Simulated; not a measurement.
**NiPdO2: geometry relaxation (part 1 of 3)**

- system: NiPdO2 (R-3m, 4 atoms in the cell)
- method: DFT PBE+U, scalar-relativistic, plane waves, PAW, Ueff = 6.2 eV on Ni d, spin-polarised

The structure was built on a prototype by a generator; it need not be a known phase. It belongs to a series of runs on one base structure; here: volume × 0.980.

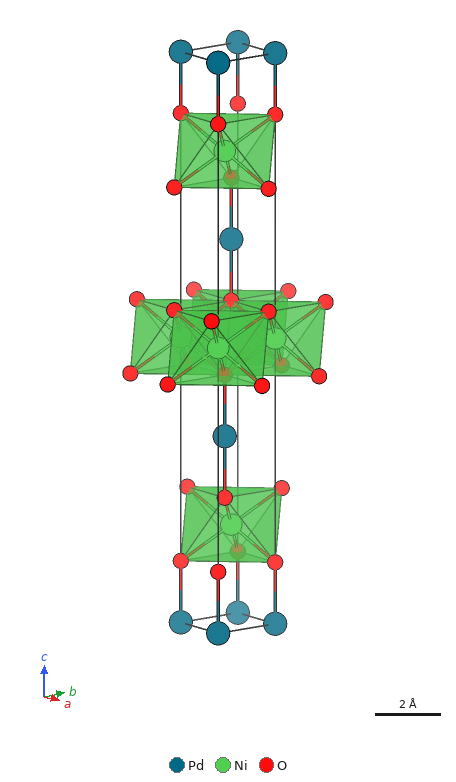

*The starting structure (polyhedral view of the cell 3 times as large as that of the calculation, set on its symmetry axes, seen slightly off an axis; polyhedra are completed across the faces of the cell). An atom can appear more than once, as a periodic image.*

Key numbers

```csv
quantity,value
outcome,converged
space group (tolerance 0.01 Å),R-3m (166)
electrons treated,48
free energy,−13943.0791 eV
Fermi energy,12.379 eV
gap on the k-point mesh,none (metallic)
net moment of the cell,1.12 μB
integrated absolute moment,2.07 μB
pressure,2.68 GPa
final volume,45.25 Å³
largest force (length of the vector) at the end,0.004 eV/Å
final cell,"a = 6.237 Å, b = 6.237 Å, c = 6.237 Å, α = 27.37°, β = 27.37°, γ = 27.37°"
hardware,"2 threads of Arm Neoverse V2, 24 GiB of memory available, shared host"
wall time,2 min (CPU time 3.9 min)
peak memory,0.79 GiB
```

Input file
```yaml
crystal:
  lattice:
    - [1.4794567847, 0.8541647729, 5.9680872933]
    - [-1.4794567847, 0.8541647729, 5.9680872933]
    - [0.0, -1.7083295458, 5.9680872933]
  atoms:
    - { symbol: Pd, position: [0.0, 0.0, 0.0], spin: -0.2 }
    - { symbol: Ni, position: [0.5, 0.5, 0.5], spin: 1.68 }
    - { symbol: O, position: [0.1077120165, 0.1077120165, 0.1077120165] }
    - { symbol: O, position: [0.8922879835, 0.8922879835, 0.8922879835] }
basis:
  ecutwfc: 420
  ecutrho_ratio: 4
kpoints:
  mp_grid: { grid: [12, 12, 12] }
hamiltonian:
  xc: pbe
  hubbard:
    sites:
      - { species: Ni, l: d, u_eff: 6.2, starting_ns: start.occupation_matrices }
    ns_hold: { iters: 6 }
scf:
  occupations: { method: gaussian, width: 0.05 }
  lower_state_search: "off"
output:
  forces: true
  stress: true
  eigenvalues: true
  populations: true
magnetization:
  spin_polarized: true
relax:
  f_tol: 0.01
  max_steps: 40
  cell: { stress_tol: 0.1, fix: [volume] }
```

Command:
```bash
dft run input.yaml --threads 2 --pin off --max-ram 2662MiB --backend cpu --events-out ev --progress --plain --runs-dir out
```

The program's output
```
basis.fft_grid_basis auto: the FFT boxes are laid along the combinations [[1, 0, -1], [0, 1, -1], [0, 0, 1]] of the cell's own vectors, 2.959, 2.959 and 6.208 Å long. The dense box has 20×20×45 points. Along the cell's own vectors, as sized, it would have 45×45×45, 5.06 times as many. Of the 12 symmetry operations that the crystal satisfies within crystal.symmetry.tolerance (time reversal apart; of a slab, those that keep its plane) the dense box along the cell's own vectors carries 12, and the one as laid loses 8 of those. basis.fft_grid_basis: typed keeps the cell's own vectors: state it where this run's energies or levels are differenced outside the engine with another run's, or held beside a run that keeps those vectors.
Pd: projections on atomic orbitals take those of the free atom [Ar 3d10] 4s2 4p6 4d10, of charge +0.00 (hamiltonian.pseudopotentials.projection_atoms); the dataset's partial waves leave at most 1.0e-5 of an orbital's norm unspanned inside its sphere
Ni: projections on atomic orbitals take those of the free atom [Ne] 3s2 3p6 3d8 4s2, of charge +0.00 (hamiltonian.pseudopotentials.projection_atoms); the dataset's partial waves leave at most 1.6e-6 of an orbital's norm unspanned inside its sphere
O: projections on atomic orbitals take those of the free atom [He] 2s2 2p4, of charge +0.00 (hamiltonian.pseudopotentials.projection_atoms); the dataset's partial waves leave at most 1.9e-8 of an orbital's norm unspanned inside its sphere
hamiltonian.hubbard.sites[].starting_ns: atoms 1 take their starting occupation matrices from start.occupation_matrices, whose run converged (SHA-256 )
Engine: dft, aarch64-unknown-linux-gnu
Pseudopotentials: kind: paw
Pseudopotential: Pd, paw, valence charge 18, recommended cutoff 420 eV (normal), Pd.paw
Pseudopotential: Ni, paw, valence charge 18, recommended cutoff 420 eV (normal), Ni.paw
Pseudopotential: O, paw, valence charge 6, recommended cutoff 420 eV (normal), O.paw
Functional definition: PBE
  parameter kappa = 0.804
  parameter beta = 0.06672455060314922
  exchange = pbe_x(kappa = kappa, mu = beta*pi^2/3)
  correlation = pbe_c(beta = beta)
Crystal: 4 atoms, lattice volume = 45.251 Å³
Basis set: ecut = 420 eV, 883 PW (Γ), FFT grids on a1−a3, a2−a3, a3, exchange–correlation on 40×40×90 points (8 copies of the dense FFT grid, shifted against one another)
Bands: 30, of which v1, the nominal top of the filled ones, is band 24 counted from 1 (23 counted from 0)
Symmetry: 12 space group operations
Space group: R-3m (ITA 166), of the structure as read, at distance tolerance 3.6e-5 Å
Magnetic group: BNS 166.97 (UNI 1327), of the structure as read, at distance tolerance 3.6e-5 Å
k-points: 189 of 1728
Non-local potential: Pd, projectors of the file, l = 0: 2, l = 1: 2, l = 2: 2, l = 3: 1
Non-local potential: Ni, projectors of the file, l = 0: 3, l = 1: 2, l = 2: 3, l = 3: 1
Non-local potential: O, projectors of the file, l = 0: 2, l = 1: 2, l = 2: 1
PAW form: soft (Blöchl's): semilocal exchange-correlation on the pseudo side does not see the compensation charge
PAW one-centre angular grid: Pd, 590 points (default); XC on 64 Gauss nodes
PAW one-centre angular grid: Ni, 590 points (default); XC on 64 Gauss nodes
PAW one-centre angular grid: O, 110 points (default); XC on 64 Gauss nodes
Initial density: superposition of atomic densities (chi_scale 0.1, normalization cell, long waves kept (reshape's long-wave potential 0.22 eV rms))
Starting moments: Σ|m| = 1.88 μB on 2 of 4 sites
Initial wavefunctions: pseudopotential atomic-orbital guess
Functional: x = pbe(κ = 0.804, μ = 0.2195149727645171), c = pbe(β = 0.06672455060314922)
SCF iter   1: F=—  HF=-13950.536236 eV  |F-HF|=—  |Δ(HF+E_count)|=         —  Δρ=3.10e-1 (↑1.35e-1 ↓3.10e-1)  dr2=1.22e2  dr2_m=4.72e0  M=-0.033 μB ∫|m|=0.344 μB  β_m=0.30  ethr=3.10e-3  ⟨swp⟩=5.2  Hψ=41026  notcnv=0
preconditioner: auto → Kerker (q_TF=auto, 2.755 Å⁻¹)  [metal: Δε(μ)=0.006 eV  Ē_g=12.910 eV  σ=0.050 eV  W_gap=0.06  n_scr=16 (ndim 8)  ℏωp=31.2 eV  f_vac=0.001  D(μ)=2.55/eV (n_scr^D=30)]
spin=Collinear: Kerker preconditioning applied to the charge; magnetization (m = ρ↑ − ρ↓) channel mixes plain (no charge-response kernel on spin).
SCF iter   2: F=—  HF=-13943.782487 eV  |F-HF|=—  |Δ(HF+E_count)|=    6.75e0  Δρ=1.08e-1 (↑6.76e-2 ↓1.08e-1)  dr2=5.17e0  dr2_m=4.66e-1  M=0.887 μB ∫|m|=1.765 μB  β_m=0.30  ethr=3.10e-3  ⟨swp⟩=3.9  Hψ=31123  notcnv=0  defer=495
SCF iter   3: F=—  HF=-13942.881083 eV  |F-HF|=—  |Δ(HF+E_count)|=   9.01e-1  Δρ=5.77e-2 (↑3.12e-2 ↓5.77e-2)  dr2=7.74e-1  dr2_m=4.11e-1  M=1.153 μB ∫|m|=1.786 μB  β_m=1.00  ethr=3.10e-3  ⟨swp⟩=2.7  Hψ=25497  notcnv=0  defer=555
SCF iter   4: F=—  HF=-13942.845702 eV  |F-HF|=—  |Δ(HF+E_count)|=   3.54e-2  Δρ=1.93e-2 (↑1.93e-2 ↓9.56e-3)  dr2=5.15e-1  dr2_m=2.55e-2  M=1.153 μB ∫|m|=1.940 μB  β_m=1.00  ethr=1.61e-3  ⟨swp⟩=2.6  Hψ=24727  notcnv=0  defer=568
SCF iter   5: F=—  HF=-13942.906195 eV  |F-HF|=—  |Δ(HF+E_count)|=   6.05e-2  Δρ=8.01e-3 (↑4.77e-3 ↓8.01e-3)  dr2=1.03e-1  dr2_m=5.80e-3  M=1.153 μB ∫|m|=1.987 μB  β_m=0.30  ethr=1.07e-3  ⟨swp⟩=2.0  Hψ=12699  notcnv=0  defer=571
Mixer restart at iter 5: flushing history
spin-set hold released at iteration 5 (site moments contracting): the magnetisation degrees of freedom join the quasi-Newton model from the next iteration; the mixer history was flushed
SCF iter   6: F=—  HF=-13942.984443 eV  |F-HF|=—  |Δ(HF+E_count)|=   7.82e-2  Δρ=8.00e-3 (↑4.21e-3 ↓8.00e-3)  dr2=3.66e-2  dr2_m=6.68e-3  M=1.144 μB ∫|m|=2.005 μB  β_m=0.58  ethr=2.14e-4  ⟨swp⟩=2.1  Hψ=16708  notcnv=0  defer=566
SCF iter   7: F=—  HF=-13943.075672 eV  |F-HF|=—  |Δ(HF+E_count)|=   9.12e-2  Δρ=5.10e-3 (↑5.10e-3 ↓2.15e-3)  dr2=2.91e-2  dr2_m=1.98e-3  M=1.144 μB ∫|m|=2.042 μB  β_m=0.58  ethr=7.63e-5  ⟨swp⟩=2.0  Hψ=21548  notcnv=0  defer=566
Mixer restart at iter 7: flushing history
SCF iter   8: F=—  HF=-13943.076752 eV  |F-HF|=—  |Δ(HF+E_count)|=         —  Δρ=1.29e-3 (↑1.29e-3 ↓1.06e-3)  dr2=2.01e-3  dr2_m=4.10e-4  M=1.127 μB ∫|m|=2.067 μB  β_m=0.58  ethr=6.07e-5  ⟨swp⟩=2.0  Hψ=21895  notcnv=0  defer=564
SCF iter   9: F=—  HF=-13943.077007 eV  |F-HF|=—  |Δ(HF+E_count)|=   2.55e-4  Δρ=8.41e-4 (↑8.41e-4 ↓5.95e-4)  dr2=6.68e-4  dr2_m=1.34e-4  M=1.121 μB ∫|m|=2.070 μB  β_m=0.79  ethr=4.18e-6  ⟨swp⟩=1.0  Hψ=12007  notcnv=0  defer=560
SCF iter  10: F=—  HF=-13943.077180 eV  |F-HF|=—  |Δ(HF+E_count)|=   1.74e-4  Δρ=6.38e-4 (↑6.38e-4 ↓5.44e-4)  dr2=1.15e-3  dr2_m=1.27e-5  M=1.122 μB ∫|m|=2.075 μB  β_m=0.65  ethr=1.39e-6  ⟨swp⟩=2.1  Hψ=16491  notcnv=0  defer=560
SCF iter  11: F=—  HF=-13943.077076 eV  |F-HF|=—  |Δ(HF+E_count)|=   1.04e-4  Δρ=1.74e-4 (↑1.74e-4 ↓1.17e-4)  dr2=3.53e-5  dr2_m=3.40e-6  M=1.116 μB ∫|m|=2.077 μB  β_m=0.82  ethr=1.39e-6  ⟨swp⟩=1.7  Hψ=11476  notcnv=0  defer=560
SCF iter  12: F=—  HF=-13943.077083 eV  |F-HF|=—  |Δ(HF+E_count)|=   6.26e-6  Δρ=9.06e-5 (↑9.06e-5 ↓6.45e-5)  dr2=1.43e-5  dr2_m=1.16e-7  M=1.115 μB ∫|m|=2.078 μB  β_m=0.74  ethr=7.36e-8  ⟨swp⟩=2.0  Hψ=19747  notcnv=0  defer=559
SCF iter  13: F=—  HF=-13943.077082 eV  |F-HF|=—  |Δ(HF+E_count)|=   1.10e-6  Δρ=1.00e-4 (↑8.72e-5 ↓1.00e-4)  dr2=9.46e-6  dr2_m=8.58e-8  M=1.114 μB ∫|m|=2.079 μB  β_m=0.71  ethr=2.97e-8  ⟨swp⟩=2.0  Hψ=19733  notcnv=0  defer=559
SCF iter  14: F=—  HF=-13943.077081 eV  |F-HF|=—  |Δ(HF+E_count)|=   1.04e-6  Δρ=3.16e-5 (↑2.85e-5 ↓3.16e-5)  dr2=9.04e-7  dr2_m=8.55e-9  M=1.114 μB ∫|m|=2.079 μB  β_m=0.69  ethr=1.97e-8  ⟨swp⟩=2.5  Hψ=15469  notcnv=0  defer=559
iter 15 did not close the SCF: its close was put off until two iterations running show no level that it waits for move by more than its bar (scf_convergence_deferred on its scf_iter line)
SCF iter  15: F=-13943.077080 eV  HF=-13943.077080 eV  |F-HF|=9.16e-9  |Δ(HF+E_count)|=   1.73e-7  Δρ=7.85e-6 (↑5.44e-6 ↓7.85e-6)  dr2=6.03e-8  dr2_m=6.36e-9  M=1.115 μB ∫|m|=2.079 μB  β_m=0.84  ethr=2.08e-10  ⟨swp⟩=8.5  Hψ=58291  notcnv=0
iter 16 did not close the SCF: its close was put off until two iterations running show no level that it waits for move by more than its bar (scf_convergence_deferred on its scf_iter line)
SCF iter  16: F=-13943.077080 eV  HF=-13943.077080 eV  |F-HF|=2.02e-9  |Δ(HF+E_count)|=   4.60e-8  Δρ=4.03e-6 (↑2.14e-6 ↓4.03e-6)  dr2=1.01e-8  dr2_m=1.68e-9  M=1.115 μB ∫|m|=2.079 μB  β_m=0.92  ethr=1.26e-10  ⟨swp⟩=2.3  Hψ=35551  notcnv=0
SCF iter  17: F=-13943.077080 eV  HF=-13943.077080 eV  |F-HF|=1.27e-9  |Δ(HF+E_count)|=   8.74e-9  Δρ=1.66e-6 (↑1.47e-6 ↓1.66e-6)  dr2=2.50e-9  dr2_m=3.51e-10  M=1.115 μB ∫|m|=2.079 μB  ethr=2.09e-11  ⟨swp⟩=1.9  Hψ=32797  notcnv=0
SCF 1 converged in 17 iterations: F = -13943.077080 eV  dr2 = 2.50e-9
  greatest PAW one-centre occupation: 1.002 electrons in one spin orbital (limit 2), on the Ni atom at site 1 (counted from 0), in its partial waves of l = 1
relax step   1: F+E_penalty+E_count = -13943.07708043 eV  Δ(F+E_penalty+E_count) = +0.000e0 eV  max|allowed force component| = 8.505e-2 eV/Å  Δτ_max = 0.0000 Å  P = +3.371 GPa  Ω = 45.251 Å³  fix = [volume]  reactions: volume +3.371 GPa  (17 SCF iters, dr2 threshold 1.00e-7 eV, accepted)
Basis set: ecut = 420 eV, 885 PW (Γ), FFT grids on a1−a3, a2−a3, a3, exchange–correlation on 40×40×90 points (8 copies of the dense FFT grid, shifted against one another)
Initial density: handed on by an earlier stage of this run
Starting moments: Σ|m| = 1.88 μB on 2 of 4 sites; this step starts from the density that it was given
Initial wavefunctions: those handed on with the density
iter 1 solved again at ethr=1.99e-6 eV; its pass at ethr=3.10e-3 eV (dr2=9.57e-4 eV) is discarded
SCF iter   1: F=—  HF=-13943.078815 eV  |F-HF|=—  |Δ(HF+E_count)|=         —  Δρ=8.44e-4 (↑8.44e-4 ↓6.20e-4)  dr2=8.89e-4  dr2_m=6.94e-5  M=1.112 μB ∫|m|=2.078 μB  β_m=0.30  ethr=1.99e-6  ⟨swp⟩=2.0  Hψ=51660  notcnv=0
preconditioner: auto → Kerker (q_TF=auto, 2.755 Å⁻¹)  [metal: Δε(μ)=0.003 eV  Ē_g=12.168 eV  σ=0.050 eV  W_gap=0.04  n_scr=16 (ndim 8)  ℏωp=31.2 eV  f_vac=0.011  D(μ)=1.93/eV (n_scr^D=16)]
spin=Collinear: Kerker preconditioning applied to the charge; magnetization (m = ρ↑ − ρ↓) channel mixes plain (no charge-response kernel on spin).
SCF iter   2: F=—  HF=-13943.078788 eV  |F-HF|=—  |Δ(HF+E_count)|=   2.70e-5  Δρ=4.53e-4 (↑3.18e-4 ↓4.53e-4)  dr2=1.40e-4  dr2_m=2.31e-5  M=1.115 μB ∫|m|=2.078 μB  β_m=0.37  ethr=1.85e-6  ⟨swp⟩=1.0  Hψ=11340  notcnv=0
SCF iter   3: F=—  HF=-13943.078808 eV  |F-HF|=—  |Δ(HF+E_count)|=   1.94e-5  Δρ=2.50e-4 (↑1.98e-4 ↓2.50e-4)  dr2=7.30e-5  dr2_m=8.10e-6  M=1.116 μB ∫|m|=2.077 μB  β_m=0.49  ethr=2.91e-7  ⟨swp⟩=1.0  Hψ=11340  notcnv=0
SCF iter   4: F=—  HF=-13943.078814 eV  |F-HF|=—  |Δ(HF+E_count)|=   5.81e-6  Δρ=9.88e-5 (↑9.88e-5 ↓9.24e-5)  dr2=9.28e-6  dr2_m=7.50e-7  M=1.118 μB ∫|m|=2.076 μB  β_m=0.49  ethr=1.52e-7  ⟨swp⟩=2.1  Hψ=16246  notcnv=0
SCF iter   5: F=—  HF=-13943.078812 eV  |F-HF|=—  |Δ(HF+E_count)|=   1.90e-6  Δρ=4.19e-5 (↑4.09e-5 ↓4.19e-5)  dr2=3.36e-6  dr2_m=2.76e-7  M=1.119 μB ∫|m|=2.076 μB  β_m=0.62  ethr=1.93e-8  ⟨swp⟩=2.0  Hψ=18187  notcnv=0
SCF iter   6: F=—  HF=-13943.078811 eV  |F-HF|=—  |Δ(HF+E_count)|=   2.30e-7  Δρ=2.43e-5 (↑1.71e-5 ↓2.43e-5)  dr2=1.14e-6  dr2_m=3.09e-8  M=1.119 μB ∫|m|=2.076 μB  β_m=0.70  ethr=6.99e-9  ⟨swp⟩=2.5  Hψ=16851  notcnv=0
SCF iter   7: F=—  HF=-13943.078811 eV  |F-HF|=—  |Δ(HF+E_count)|=   3.67e-8  Δρ=6.01e-6 (↑5.21e-6 ↓6.01e-6)  dr2=3.43e-8  dr2_m=2.66e-9  M=1.119 μB ∫|m|=2.075 μB  β_m=0.70  ethr=8.33e-10  ⟨swp⟩=3.7  Hψ=32365  notcnv=0
Mixer restart at iter 7: flushing history
SCF iter   8: F=—  HF=-13943.078812 eV  |F-HF|=—  |Δ(HF+E_count)|=         —  Δρ=6.64e-6 (↑5.25e-6 ↓6.64e-6)  dr2=3.31e-8  dr2_m=3.34e-9  M=1.119 μB ∫|m|=2.075 μB  β_m=0.70  ethr=7.15e-11  ⟨swp⟩=1.0  Hψ=11358  notcnv=0
SCF iter   9: F=—  HF=-13943.078821 eV  |F-HF|=—  |Δ(HF+E_count)|=   9.42e-6  Δρ=7.74e-5 (↑6.29e-6 ↓7.74e-5)  dr2=5.37e-7  dr2_m=5.83e-7  M=1.119 μB ∫|m|=2.075 μB  β_m=0.85  ethr=6.89e-11  ⟨swp⟩=3.5  Hψ=33869  notcnv=0
SCF iter  10: F=—  HF=-13943.078827 eV  |F-HF|=—  |Δ(HF+E_count)|=   5.74e-6  Δρ=8.58e-5 (↑4.47e-6 ↓8.58e-5)  dr2=6.58e-7  dr2_m=7.43e-7  M=1.119 μB ∫|m|=2.075 μB  β_m=0.36  ethr=6.89e-11  ⟨swp⟩=2.0  Hψ=20371  notcnv=0
SCF iter  11: F=—  HF=-13943.078830 eV  |F-HF|=—  |Δ(HF+E_count)|=   2.77e-6  Δρ=2.53e-5 (↑1.06e-5 ↓2.53e-5)  dr2=2.12e-7  dr2_m=6.84e-8  M=1.119 μB ∫|m|=2.075 μB  β_m=0.67  ethr=6.89e-11  ⟨swp⟩=2.1  Hψ=41131  notcnv=0
SCF iter  12: F=-13943.078833 eV  HF=-13943.078833 eV  |F-HF|=1.27e-7  |Δ(HF+E_count)|=   3.53e-6  Δρ=1.11e-5 (↑1.11e-5 ↓6.91e-6)  dr2=1.58e-7  dr2_m=7.09e-9  M=1.119 μB ∫|m|=2.075 μB  ethr=6.89e-11  ⟨swp⟩=5.2  Hψ=46777  notcnv=0
SCF 2 converged in 12 iterations: F = -13943.078833 eV  dr2 = 1.58e-7
relax step   2: F+E_penalty+E_count = -13943.07883310 eV  Δ(F+E_penalty+E_count) = -1.753e-3 eV  max|allowed force component| = 4.044e-2 eV/Å  Δτ_max = 0.0019 Å  P = +2.890 GPa  Ω = 45.251 Å³  energy of the carried Pulay correction = +1.165e-16 eV  fix = [volume]  reactions: volume +2.890 GPa  (12 SCF iters, dr2 threshold 4.00e-7 eV, accepted)
iter 1 solved again at ethr=6.71e-7 eV; its pass at ethr=3.10e-3 eV (dr2=3.22e-4 eV) is discarded
```
